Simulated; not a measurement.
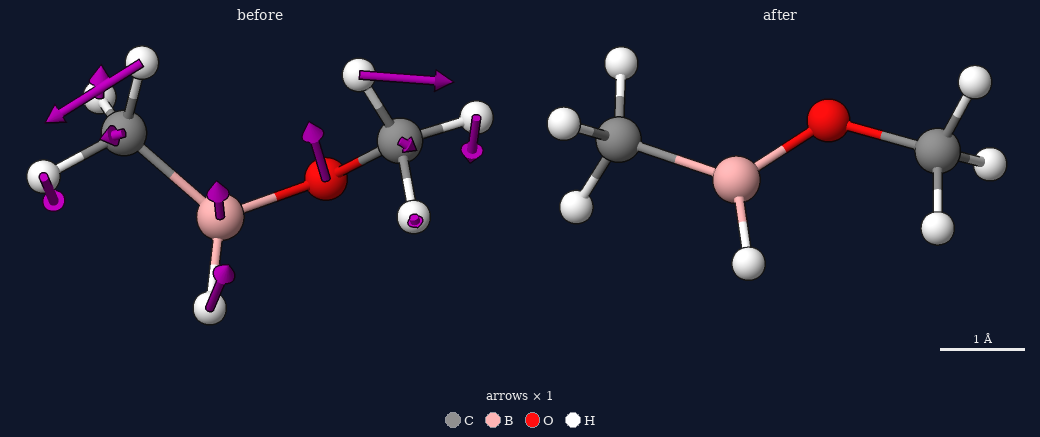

The structure of C2H7BO (coarse preliminary run) before (left) and after (right) a relaxation, at one scale. The purple arrows give the displacements, at their true length.

A ball-and-stick model, seen face on.

The start comes from a force field.

Theory: RKS PBE-D4/def2-SVP. Set-up: force threshold 0.03 eV/Å; at most 200 steps.

Describe what moved and what it gained.

Answer. Over 16 accepted moves (17 points after the start) the energy falls by 123.3 kJ/mol. Largest force component: 4.4 eV/Å at the start, 0.0065 eV/Å at the end. The line search rejected the trial step at point 9 of the run, counted from 0. The forces were under the threshold at step 13 (counted from 0), but the run went on from there. An H atom moves most after the best rigid fit: 1.39 Å. By element the largest moves are H 1.39 Å, O 0.98 Å, B 0.63 Å, C 0.36 Å. Some distances before and after: B–O 1.457 → 1.358 Å, C–O 1.505 → 1.418 Å, B–H 1.145 → 1.230 Å, C–H 1.036 → 1.110 Å. Among the angles between lasting bonds that change: B–O–C 108.8° → 122.9°, H–C–H 113.4° → 108.1°, O–C–H 106.7° → 111.8°. Among other motions, groups turn about B–O by about 90°, C–O by about 60°, B–C by about 55°. The run took roughly 50 core-seconds on a shared host.
